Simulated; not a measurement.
A ladder of methods for GeSiH3Cl3 (Si(GeH3)Cl3)

GeSiH3Cl3: 8 atoms, total charge 0, spin state singlet. SMILES: `Cl[Si](Cl)(Cl)[GeH3]`. The shape comes from GFN2-xTB, which is rough for such elements, and wasn't checked as a minimum.

Quantity: the dipole moment, in D. The values are calculated.

| level | kind | program | value (D) | CPU time |
| --- | --- | --- | --- | --- |
| HF/STO-3G | Hartree–Fock | unnamed code | 2.91 | 3.5 s |
| HF/3-21G | Hartree–Fock | unnamed code | 2.83 | 8.1 s |
| HF/def2-SVP | Hartree–Fock | unnamed code | 1.03 | 10 s |
| SVWN5/aug-cc-pVDZ | LDA | unnamed code | 1.11 | 44 s |
| B3LYP/6-31G* (spherical functions) | global hybrid | unnamed code | 1.31 | 22 s |
| B3LYP/6-31G* (Cartesian functions) | global hybrid | unnamed code | 1.29 | 24 s |
| PBE0/def2-SVP | global hybrid | unnamed code | 0.92 | 20 s |
| B3LYP/pcseg-2 | global hybrid | unnamed code | 1.10 | 81 s |
| wB97X/def2-TZVP | range-separated hybrid | unnamed code | 0.91 | 2.4 min |
| CCSD/cc-pVDZ | coupled cluster or CI | unnamed code | 0.94 | 2.4 min |

All-electron rows without a relativistic Hamiltonian named are non-relativistic. The values span 0.91 to 2.91 D. In the correlated wave-function rows the outer d shell of Ge is correlated, in sets not made for it. Magnitudes only. Sets without polarisation functions give poor dipoles. Without the sets that lack polarisation functions the rows with a basis span only 0.91 to 1.31 D. CPU times are rough (shared hosts).

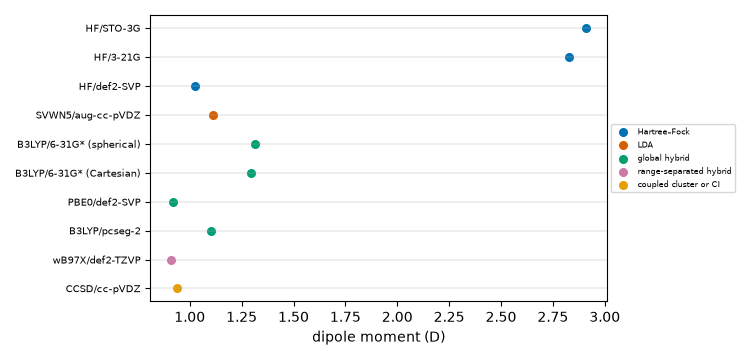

The values of the table, level by level.

Hardware for the timed runs behind this: one thread of Intel Xeon at 2.7 GHz. The machines were shared with other jobs. The program was a development build.
